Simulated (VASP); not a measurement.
**Ta: accuracy against cost in the smearing and precision settings**

How sensitive are energy and pressure of Ta to the smearing and precision settings? The series runs use PBE. The smearing tried: ISMEAR = 0, SIGMA = 0.01; ISMEAR = 0, SIGMA = 0.05; ISMEAR = 0, SIGMA = 0.1; ISMEAR = 0, SIGMA = 0.2; ISMEAR = 0, SIGMA = 0.5; ISMEAR = 2, SIGMA = 0.01; ISMEAR = 2, SIGMA = 0.05; ISMEAR = 2, SIGMA = 0.1; ISMEAR = 2, SIGMA = 0.2; ISMEAR = 2, SIGMA = 0.5; ISMEAR = -5. The precision settings tried: PREC = Low; PREC = Medium; PREC = Normal; PREC = Single; PREC = Accurate; LREAL = Auto; ADDGRID = .TRUE.; LASPH = .TRUE.. The start is a cell from a database of measured crystal structures.

Program: VASP 6.6.1. Level of theory: PBE; plane waves and PAW (Ta_pv). Results are calculated unless marked as measured.

**1. The structure**

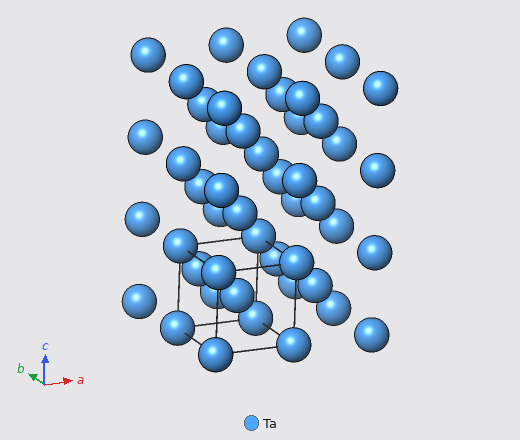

Start, viewed slightly off an axis; tantalum blue. 2×2×3 cells are drawn. This picture shows the conventional cell, with its axes. Some periodic images of atoms are drawn too.

Structure file:

```xyz
1
Lattice="-1.6513 1.6513 1.6513 1.6513 -1.6513 1.6513 1.6513 1.6513 -1.6513" Properties=species:S:1:pos:R:3 pbc="T T T"
Ta    0.0000    0.0000    0.0000
```

**2. Smearing: ISMEAR = 0, SIGMA = 0.01**

Smearing steadies the sum over the Fermi surface at the price of an entropy term. PBE, the usual starting point, adds the gradient of the density.

Input file INCAR:

```
SYSTEM = Ta
PREC = Accurate
ENCUT = 400
EDIFF = 1E-06
NELM = 100
ISMEAR = 0
SIGMA = 0.01
LREAL = .FALSE.
ALGO = Normal
GGA = PE
NBANDS = 11
LORBIT = 11
LWAVE = .FALSE.
LCHARG = .FALSE.
KPAR = 2
ISIF = 2
```

Input file POSCAR:

```
Ta
1.0
   -1.6512800000      1.6512800000      1.6512800000
    1.6512800000     -1.6512800000      1.6512800000
    1.6512800000      1.6512800000     -1.6512800000
Ta
1
Direct
    0.0000000000      0.0000000000      0.0000000000
```

Input file KPOINTS:

```
Automatic mesh
0
Gamma
9 9 9
0 0 0
```

PAW data sets: Ta_pv (PBE family, release 64).

The run is started by

```
$ mpirun -np 2 vasp_std
```

Output:

```text
[banner, memory and clock lines left out]
running    2 mpi-ranks, on    1 nodes
 distrk:  each k-point on    1 cores,    2 groups
 distr:  one band on    1 cores,    1 groups

 POSCAR found type information on POSCAR Ta
 POSCAR found :  1 types and       1 ions
 LDA part: xc-table for (Slater+PW92), standard interpolation
 POSCAR, INCAR and KPOINTS ok, starting setup
 FFT: planning ... GRIDC
 FFT: planning ... GRID_SOFT
 FFT: planning ... GRID
 WAVECAR not read
 entering main loop
       N       E                     dE             d eps       ncg     rms          rms(c)
DAV:   1     0.450356014500E+02    0.45036E+02   -0.55041E+03   770   0.784E+02
DAV:   2    -0.115347475935E+02   -0.56570E+02   -0.55157E+02   864   0.215E+02
DAV:   3    -0.122633450981E+02   -0.72860E+00   -0.72332E+00   945   0.245E+01
DAV:   4    -0.122654128273E+02   -0.20677E-02   -0.20675E-02   848   0.142E+00
DAV:   5    -0.122654211302E+02   -0.83028E-05   -0.83025E-05   900   0.878E-02    0.135E+01
DAV:   6    -0.118927896092E+02    0.37263E+00   -0.31853E-01   863   0.642E+00    0.655E+00
DAV:   7    -0.117869829316E+02    0.10581E+00   -0.28495E-01   863   0.566E+00    0.455E-01
DAV:   8    -0.117863659734E+02    0.61696E-03   -0.10985E-02   888   0.688E-01    0.381E-01
DAV:   9    -0.117860197664E+02    0.34621E-03   -0.16467E-03   914   0.437E-01    0.387E-02
DAV:  10    -0.117860125380E+02    0.72285E-05   -0.22841E-05   852   0.546E-02    0.214E-02
DAV:  11    -0.117860055529E+02    0.69850E-05   -0.75614E-06   854   0.331E-02    0.186E-03
DAV:  12    -0.117860058290E+02   -0.27611E-06   -0.82320E-08   480   0.301E-03
   1 F= -.11786006E+02 E0= -.11785818E+02  d E =-.375419E-03
```

Elapsed: 3.8 s, on 2 MPI ranks of AMD EPYC 7R43, shared host; peak memory 0.16 GiB.

The logs omit lines about the potential files and the build; timing stands in the text.

OUTCAR, selected parts (step 2):

```text
ion  position               nearest neighbor table
   1  0.000  0.000  0.000-

  LATTYP: Found a body centered cubic cell.
 ALAT       =     3.3025600000

 Subroutine GETGRP returns: Found 48 space group operations
 (whereof 48 operations were pure point group operations)

The static configuration has the point symmetry O_h .

 Found     35 irreducible k-points:

   k-points           NKPTS =     35   k-points in BZ     NKDIM =     35   number of bands    NBANDS=     11

   dimension x,y,z NGX =    20 NGY =   20 NGZ =   20
   dimension x,y,z NGXF=    40 NGYF=   40 NGZF=   40

   ENCUT  =  400.0 eV  29.40 Ry    5.42 a.u.   4.66  4.66  4.66*2*pi/ulx,y,z

   NELECT =      11.0000    total number of electrons

 k-points in reciprocal lattice and weights: Automatic mesh
   0.00000000  0.00000000  0.00000000       0.001
   0.11111111  0.00000000  0.00000000       0.016
   0.22222222  0.00000000  0.00000000       0.016
   0.33333333  0.00000000  0.00000000       0.016
   0.44444444  0.00000000  0.00000000       0.016
   0.11111111  0.11111111  0.00000000       0.033
   0.22222222  0.11111111 -0.00000000       0.066
   0.33333333  0.11111111  0.00000000       0.066
   0.44444444  0.11111111 -0.00000000       0.033
[...]
-0.44444444 -0.44444444  0.33333333       0.011
  -0.44444444  0.44444444  0.44444444       0.008

 average (electrostatic) potential at core
       1 -36.4239

 E-fermi :   5.5612

 k-point     1 :       0.0000    0.0000    0.0000
  band No.  band energies     occupation
      1     -27.5735      2.00000
      2     -27.5735      2.00000
      3     -27.5735      2.00000
      4      -2.4302      2.00000
      5       6.2285      0.00000
      6       6.2285      0.00000
      7       6.2285      0.00000
      8       9.4977      0.00000
      9       9.4977      0.00000
    ...

 k-point     2 :       0.1111    0.0000    0.0000
  band No.  band energies     occupation
      1     -27.7221      2.00000
      2     -27.6193      2.00000
      3     -27.5743      2.00000
      4      -1.8905      2.00000
      5       5.8880      0.00000
      6       6.0949      0.00000
      7       6.7658      0.00000
      8       9.0351      0.00000
      9       9.5053      0.00000
    ...

 k-point     3 :       0.2222    0.0000    0.0000
  band No.  band energies     occupation
    ...
      2     -27.7337      2.00000
      3     -27.5765      2.00000
      4      -0.5200      2.00000
      5       5.1370      2.00000
      6       5.5320      1.99996
      7       8.3092      0.00000
      8       8.8335      0.00000
      9       9.6210      0.00000
     10      20.2016      0.00000
     11      21.0176      0.00000

  Total        0.3461308      0.3461308      0.3461308      0.0000000      0.0000000      0.0000000
  in kB       30.7913490     30.7913490     30.7913490      0.0000000      0.0000000      0.0000000
  external PRESSURE =      30.7913490 kB  Pullay stress =       0.0000000 kB

  energy-cutoff  :      400.00
  volume of cell :       18.01
      direct lattice vectors                 reciprocal lattice vectors
    -1.651280000  1.651280000  1.651280000     0.000000000  0.302795407  0.302795407
     1.651280000 -1.651280000  1.651280000     0.302795407  0.000000000  0.302795407
     1.651280000  1.651280000 -1.651280000     0.302795407  0.302795407  0.000000000

 POSITION                                       TOTAL-FORCE (eV/Angst)
 -----------------------------------------------------------------------------------
      0.00000      0.00000      0.00000         0.000000      0.000000      0.000000
 -----------------------------------------------------------------------------------
    total drift:                               -0.000000     -0.000000      0.000000

  FREE ENERGIE OF THE ION-ELECTRON SYSTEM (eV)
  ---------------------------------------------------
  free  energy   TOTEN  =       -11.7860058290 eV

  energy  without entropy=      -11.7856304103  energy(sigma->0) =      -11.78581812

 total charge
# of ion       s       p       d       tot
------------------------------------------
    1        0.370   6.169   2.400   8.938

[... 3 further parts left out ...]
```

This run has no spin polarisation. Its electron count is odd, so without a moment it is a metal by construction. The k-mesh is coarse for a metal.

Numbers from this step:

```yaml
scf_cycles: 12
electrons: 11
bands: 11
irreducible_k_points: 35
symmetry_operations: 48
free_energy_toten: -11.79 eV
energy_at_zero_smearing: -11.79 eV
fermi_energy: 5.561 eV
pressure: 3.079 GPa
metallic: yes
```

The series starts at -11.7858 eV an atom and 3.08 GPa, after 12 cycles in 3.8 s. The entropy term T·S comes to 0.38 meV an atom in size.

**3. Smearing: ISMEAR = 0, SIGMA = 0.05**

Changes to INCAR since step 2:

```diff
@@ -6,3 +6,3 @@
 ISMEAR = 0
-SIGMA = 0.01
+SIGMA = 0.05
 LREAL = .FALSE.
```

POSCAR is that of step 2.

KPOINTS is that of step 2.

The run is started by

```
$ mpirun -np 2 vasp_std
```

Output:

```text
[... set-up lines as in an earlier step ...]
 entering main loop
       N       E                     dE             d eps       ncg     rms          rms(c)
DAV:   1     0.450346608500E+02    0.45035E+02   -0.55041E+03   770   0.784E+02
DAV:   2    -0.115357934259E+02   -0.56570E+02   -0.55136E+02   864   0.215E+02
DAV:   3    -0.122641426107E+02   -0.72835E+00   -0.72287E+00   945   0.245E+01
DAV:   4    -0.122662148146E+02   -0.20722E-02   -0.20718E-02   848   0.142E+00
[...]
DAV:  10    -0.117884808993E+02    0.51715E-05   -0.13174E-05   850   0.424E-02    0.193E-02
DAV:  11    -0.117884757043E+02    0.51950E-05   -0.27174E-06   866   0.206E-02    0.175E-03
DAV:  12    -0.117884758785E+02   -0.17424E-06   -0.27253E-08   463   0.213E-03
   1 F= -.11788476E+02 E0= -.11786275E+02  d E =-.440161E-02
```

Run time: 3.8 s. Hardware: 2 MPI ranks; peak memory 0.17 GiB.

From OUTCAR (step 3):

```text
  Total        0.3530668      0.3530668      0.3530668      0.0000000      0.0000000      0.0000000
  in kB       31.4083649     31.4083649     31.4083649      0.0000000      0.0000000      0.0000000
  external PRESSURE =      31.4083649 kB  Pullay stress =       0.0000000 kB

 POSITION                                       TOTAL-FORCE (eV/Angst)
 -----------------------------------------------------------------------------------
      0.00000      0.00000      0.00000        -0.000000      0.000000      0.000000
 -----------------------------------------------------------------------------------
    total drift:                                0.000000     -0.000000      0.000000

  FREE ENERGIE OF THE ION-ELECTRON SYSTEM (eV)
  ---------------------------------------------------
  free  energy   TOTEN  =       -11.7884758785 eV

  energy  without entropy=      -11.7840742654  energy(sigma->0) =      -11.78627507

[... 2 parts as in an earlier step ...]

[... 1 further part left out ...]
[key lines of the parts left out:]
E-fermi :   5.5613
```

Against the run before the energy at zero width moves by -0.46 meV an atom and the pressure by +0.06 GPa, after 12 cycles in 3.8 s. The entropy term T·S comes to 4.40 meV an atom in size.

**4. Smearing: ISMEAR = 0, SIGMA = 0.1**

Changes to INCAR since step 3:

```diff
@@ -6,3 +6,3 @@
 ISMEAR = 0
-SIGMA = 0.05
+SIGMA = 0.1
 LREAL = .FALSE.
```

POSCAR is that of step 3.

KPOINTS is that of step 3.

The run is started by

```
$ mpirun -np 2 vasp_std
```

Output:

```text
[... set-up lines as in an earlier step ...]
 entering main loop
       N       E                     dE             d eps       ncg     rms          rms(c)
DAV:   1     0.450320305208E+02    0.45032E+02   -0.55041E+03   770   0.784E+02
DAV:   2    -0.115376751317E+02   -0.56570E+02   -0.55119E+02   864   0.214E+02
DAV:   3    -0.122659728618E+02   -0.72830E+00   -0.72211E+00   945   0.245E+01
DAV:   4    -0.122680537166E+02   -0.20809E-02   -0.20804E-02   848   0.143E+00
[...]
DAV:   9    -0.117941663567E+02    0.45914E-05   -0.12104E-04   996   0.117E-01    0.261E-02
DAV:  10    -0.117941616053E+02    0.47514E-05   -0.94838E-06   854   0.358E-02    0.136E-02
DAV:  11    -0.117941606152E+02    0.99015E-06   -0.17137E-06   786   0.134E-02
   1 F= -.11794161E+02 E0= -.11787425E+02  d E =-.134713E-01
```

It took 3.6 s on 2 MPI ranks; peak memory 0.18 GiB; 6 s of CPU time.

OUTCAR, selected parts (step 4):

```text
  Total        0.3625721      0.3625721      0.3625721      0.0000000      0.0000000     -0.0000000
  in kB       32.2539405     32.2539405     32.2539405      0.0000000      0.0000000     -0.0000000
  external PRESSURE =      32.2539405 kB  Pullay stress =       0.0000000 kB

 POSITION                                       TOTAL-FORCE (eV/Angst)
 -----------------------------------------------------------------------------------
      0.00000      0.00000      0.00000         0.000000      0.000000     -0.000000
 -----------------------------------------------------------------------------------
    total drift:                                0.000000     -0.000000     -0.000000

  FREE ENERGIE OF THE ION-ELECTRON SYSTEM (eV)
  ---------------------------------------------------
  free  energy   TOTEN  =       -11.7941606152 eV

  energy  without entropy=      -11.7806893259  energy(sigma->0) =      -11.78742497

[... 2 parts as in an earlier step ...]

[... 1 further part left out ...]
[key lines of the parts left out:]
E-fermi :   5.5536
```

Against the run before the energy at zero width moves by -1.15 meV an atom and the pressure by +0.08 GPa, after 11 cycles in 3.6 s. The entropy term T·S comes to 13.47 meV an atom in size.

**5. Smearing: ISMEAR = 0, SIGMA = 0.2**

Changes to INCAR since step 4:

```diff
@@ -6,3 +6,3 @@
 ISMEAR = 0
-SIGMA = 0.1
+SIGMA = 0.2
 LREAL = .FALSE.
```

POSCAR is that of step 4.

KPOINTS is that of step 4.

The run is started by

```
$ mpirun -np 2 vasp_std
```

Output:

```text
[... set-up lines as in an earlier step ...]
 entering main loop
       N       E                     dE             d eps       ncg     rms          rms(c)
DAV:   1     0.450245777526E+02    0.45025E+02   -0.55041E+03   770   0.784E+02
DAV:   2    -0.115456221259E+02   -0.56570E+02   -0.55112E+02   864   0.214E+02
DAV:   3    -0.122758628595E+02   -0.73024E+00   -0.72220E+00   945   0.245E+01
DAV:   4    -0.122779440324E+02   -0.20812E-02   -0.20808E-02   848   0.143E+00
[...]
DAV:   9    -0.118102135385E+02   -0.82781E-05   -0.89252E-05   872   0.991E-02    0.256E-02
DAV:  10    -0.118102078573E+02    0.56812E-05   -0.35073E-06   891   0.221E-02    0.565E-03
DAV:  11    -0.118102082057E+02   -0.34840E-06   -0.42057E-07   508   0.763E-03
   1 F= -.11810208E+02 E0= -.11791859E+02  d E =-.366975E-01
```

Wall time 3.6 s (2 MPI ranks); peak memory 0.18 GiB; 5.9 s of CPU time.

From OUTCAR (step 5):

```text
  Total        0.3958726      0.3958726      0.3958726      0.0000000      0.0000000     -0.0000000
  in kB       35.2163085     35.2163085     35.2163085      0.0000000      0.0000000     -0.0000000
  external PRESSURE =      35.2163085 kB  Pullay stress =       0.0000000 kB

 POSITION                                       TOTAL-FORCE (eV/Angst)
 -----------------------------------------------------------------------------------
      0.00000      0.00000      0.00000        -0.000000     -0.000000     -0.000000
 -----------------------------------------------------------------------------------
    total drift:                               -0.000000     -0.000000      0.000000

  FREE ENERGIE OF THE ION-ELECTRON SYSTEM (eV)
  ---------------------------------------------------
  free  energy   TOTEN  =       -11.8102082057 eV

  energy  without entropy=      -11.7735107367  energy(sigma->0) =      -11.79185947

[... 2 parts as in an earlier step ...]

[... 1 further part left out ...]
[key lines of the parts left out:]
E-fermi :   5.5399
```

Against the run before the energy at zero width moves by -4.43 meV an atom and the pressure by +0.30 GPa, after 11 cycles in 3.6 s. The entropy term T·S comes to 36.70 meV an atom in size.

**6. Smearing: ISMEAR = 0, SIGMA = 0.5**

Changes to INCAR since step 5:

```diff
@@ -6,3 +6,3 @@
 ISMEAR = 0
-SIGMA = 0.2
+SIGMA = 0.5
 LREAL = .FALSE.
```

POSCAR is that of step 5.

KPOINTS is that of step 5.

The run is started by

```
$ mpirun -np 2 vasp_std
```

Output:

```text
[... set-up lines as in an earlier step ...]
 entering main loop
       N       E                     dE             d eps       ncg     rms          rms(c)
DAV:   1     0.449891720585E+02    0.44989E+02   -0.55041E+03   770   0.784E+02
DAV:   2    -0.116015853838E+02   -0.56591E+02   -0.55116E+02   864   0.214E+02
DAV:   3    -0.123415869780E+02   -0.74000E+00   -0.72993E+00   945   0.246E+01
DAV:   4    -0.123436707358E+02   -0.20838E-02   -0.20834E-02   848   0.143E+00
[...]
DAV:   9    -0.118855301673E+02   -0.11233E-04   -0.62690E-05   880   0.808E-02    0.258E-02
DAV:  10    -0.118855246685E+02    0.54987E-05   -0.32317E-06   874   0.215E-02    0.450E-03
DAV:  11    -0.118855249679E+02   -0.29937E-06   -0.30939E-07   496   0.657E-03
   1 F= -.11885525E+02 E0= -.11805620E+02  d E =-.159810E+00
```

It took 3.4 s on 2 MPI ranks; peak memory 0.17 GiB.

From OUTCAR (step 6):

```text
  Total        0.4570246      0.4570246      0.4570246      0.0000000     -0.0000000      0.0000000
  in kB       40.6563120     40.6563120     40.6563120      0.0000000     -0.0000000      0.0000000
  external PRESSURE =      40.6563120 kB  Pullay stress =       0.0000000 kB

 POSITION                                       TOTAL-FORCE (eV/Angst)
 -----------------------------------------------------------------------------------
      0.00000      0.00000      0.00000         0.000000      0.000000      0.000000
 -----------------------------------------------------------------------------------
    total drift:                                0.000000     -0.000000      0.000000

  FREE ENERGIE OF THE ION-ELECTRON SYSTEM (eV)
  ---------------------------------------------------
  free  energy   TOTEN  =       -11.8855249679 eV

  energy  without entropy=      -11.7257145862  energy(sigma->0) =      -11.80561978

[... 2 parts as in an earlier step ...]

[... 1 further part left out ...]
[key lines of the parts left out:]
E-fermi :   5.5601
```

Against the run before the energy at zero width moves by -13.76 meV an atom and the pressure by +0.54 GPa, after 11 cycles in 3.4 s. The entropy term T·S comes to 159.81 meV an atom in size.

**7. Smearing: ISMEAR = 2, SIGMA = 0.01**

Changes to INCAR since step 6:

```diff
@@ -5,4 +5,4 @@
 NELM = 100
-ISMEAR = 0
-SIGMA = 0.5
+ISMEAR = 2
+SIGMA = 0.01
 LREAL = .FALSE.
```

POSCAR is that of step 6.

KPOINTS is that of step 6.

The run is started by

```
$ mpirun -np 2 vasp_std
```

Output:

```text
[... set-up lines as in an earlier step ...]
 entering main loop
       N       E                     dE             d eps       ncg     rms          rms(c)
DAV:   1     0.450356721698E+02    0.45036E+02   -0.55041E+03   770   0.784E+02
DAV:   2    -0.115345867182E+02   -0.56570E+02   -0.55151E+02   864   0.215E+02
DAV:   3    -0.122632291282E+02   -0.72864E+00   -0.72374E+00   945   0.245E+01
DAV:   4    -0.122652968572E+02   -0.20677E-02   -0.20675E-02   848   0.142E+00
[...]
DAV:  10    -0.117857815069E+02    0.63691E-05   -0.20350E-05   846   0.517E-02    0.209E-02
DAV:  11    -0.117857748950E+02    0.66119E-05   -0.64812E-06   869   0.308E-02    0.188E-03
DAV:  12    -0.117857751202E+02   -0.22523E-06   -0.72663E-08   474   0.286E-03
   1 F= -.11785775E+02 E0= -.11785738E+02  d E =-.148223E-03
```

Run time: 3.6 s. Hardware: 2 MPI ranks; peak memory 0.18 GiB.

Parts of OUTCAR (step 7):

```text
  Total        0.3466132      0.3466132      0.3466132      0.0000000      0.0000000     -0.0000000
  in kB       30.8342608     30.8342608     30.8342608      0.0000000      0.0000000     -0.0000000
  external PRESSURE =      30.8342608 kB  Pullay stress =       0.0000000 kB

 POSITION                                       TOTAL-FORCE (eV/Angst)
 -----------------------------------------------------------------------------------
      0.00000      0.00000      0.00000        -0.000000      0.000000     -0.000000
 -----------------------------------------------------------------------------------
    total drift:                                0.000000     -0.000000     -0.000000

  FREE ENERGIE OF THE ION-ELECTRON SYSTEM (eV)
  ---------------------------------------------------
  free  energy   TOTEN  =       -11.7857751202 eV

  energy  without entropy=      -11.7856268975  energy(sigma->0) =      -11.78573806

[... 2 parts as in an earlier step ...]

[... 1 further part left out ...]
[key lines of the parts left out:]
E-fermi :   5.5613
```

Against the first of the series the energy at zero width moves by +0.08 meV an atom while the pressure stays within 0.01 GPa, after 12 cycles in 3.6 s. The entropy term T·S comes to 0.15 meV an atom in size.

[end of part 1 of 3]

[Lines on the potential files, build, host, timing and source positions are cut from VASP's logs without a mark.]

[Logs are printed without paths, hosts, clocks, repeated set-up lines and the standing remarks that a program may print on its own settings, such as how far it seeks lower states.]

[Hosts, paths, dates, database ids (printed as entryN), source tags and the programs' standing remarks are cut or masked in the printed files.]

[A measured line is paired with the nearest computed mode of its activity, which favours agreement.]

[In band tables of VASP the shares of atoms and orbitals are scaled to a sum of 1 inside the atoms' spheres.]
